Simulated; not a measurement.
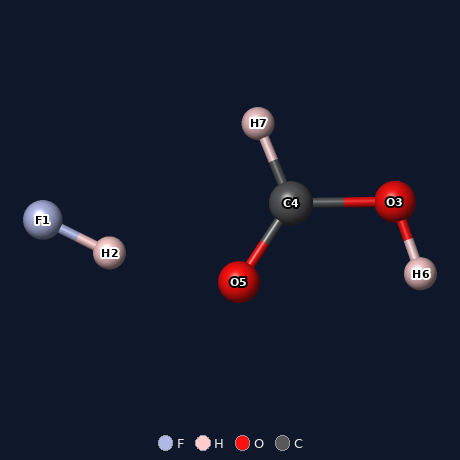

Interaction curve of the pair FH (A) and CH₂O₂ (B), SMILES F.OC=O, from the arrangement drawn (closest contact, H···H pairs aside, H2···O5 1.68 Å; others can bind more strongly), without the energy that it costs to deform the partners. Def2-TZVPPD, cores frozen in correlated methods. Fragment B of a pair is moved rigidly from the minimum (PBE0-D4/def2-TZVP) along the line between the fragments' mean atom positions; interaction energies with counterpoise. Splines pass through the computed points, which are marked.

Methods: HF, B3LYP-D4, CCSD(T) and PBE-D4.

### Where is the minimum of each curve?

HF: near 0.09 Å, −7.81 kcal/mol; B3LYP-D4: near 0.03 Å, −9.29 kcal/mol; CCSD(T): near 0.06 Å, −8.21 kcal/mol; PBE-D4: near 0.02 Å, −9.35 kcal/mol (from the spline).

### What values does the calculation give?

In kcal/mol:
```tsv
shift of fragment B (Å)	HF	B3LYP-D4	CCSD(T)	PBE-D4
−0.17	−6.04	−8.10	−6.71	−8.23
−0.08	−7.11	−8.96	−7.69	−9.05
0.00	−7.64	−9.27	−8.13	−9.34
0.08	−7.81	−9.23	−8.20	−9.27
0.20	−7.65	−8.78	−7.91	−8.81
0.42	−6.74	−7.44	−6.81	−7.47
0.84	−4.70	−4.87	−4.57	−4.93
1.68	−2.21	−2.08	−2.02	−2.11
```

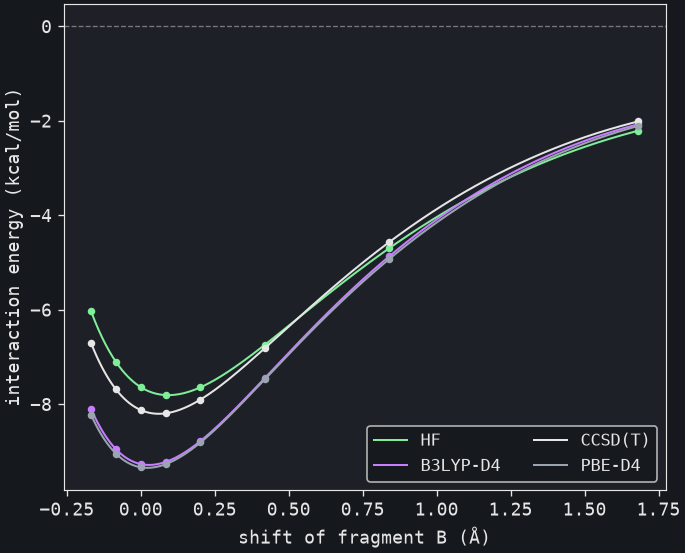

Cost: 189 of the runs behind this (inputs of 2 to 7 atoms) took 0.1 to 46 s of wall time each (median 1.4 s), on 4 threads of Intel Xeon Platinum 8488C. Among them: PBE-D4/def2-TZVPPD (24 runs), 0.65 to 1.6 s each; CCSD(T)/def2-TZVPPD (24 runs), 9 to 46 s each. Each time covers all that its run computed. The hosts were shared, so the times are rough. The program was a development build.
